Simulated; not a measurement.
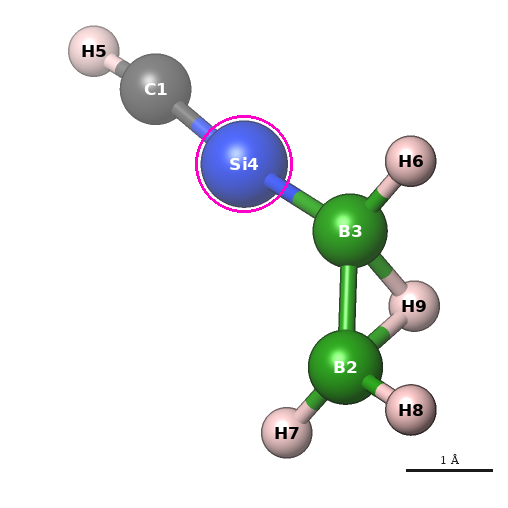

Orthographic view. Depth is shown by fading: the farther an atom, the more it takes the colour of the background. State: charge −1, singlet. Computed geometry: PBE0-D4/def2-TZVPD optimisation. No frequency run is at hand to confirm it as a minimum.

### Name the neighbours of the circled atom.

The circled atom is Si4; it is bonded to C1, B3.

### Of B2 and H9, which is nearer the viewer?

B2; the bond to H9 points away from the viewer, so it looks shorter than its 1.43 Å.

### Which atom is farthest from the viewer?

H5, 2.3 Å behind the mean position.

### Which atom is nearest the viewer?

H8, 1.7 Å in front of the mean position.

Run time: the PBE0-D4/def2-TZVPD run behind this (9 atoms in its input) took 46 s of wall time on 2 threads of Intel Xeon Platinum 8488C. The host was shared, so the time is rough. The program was a development build.
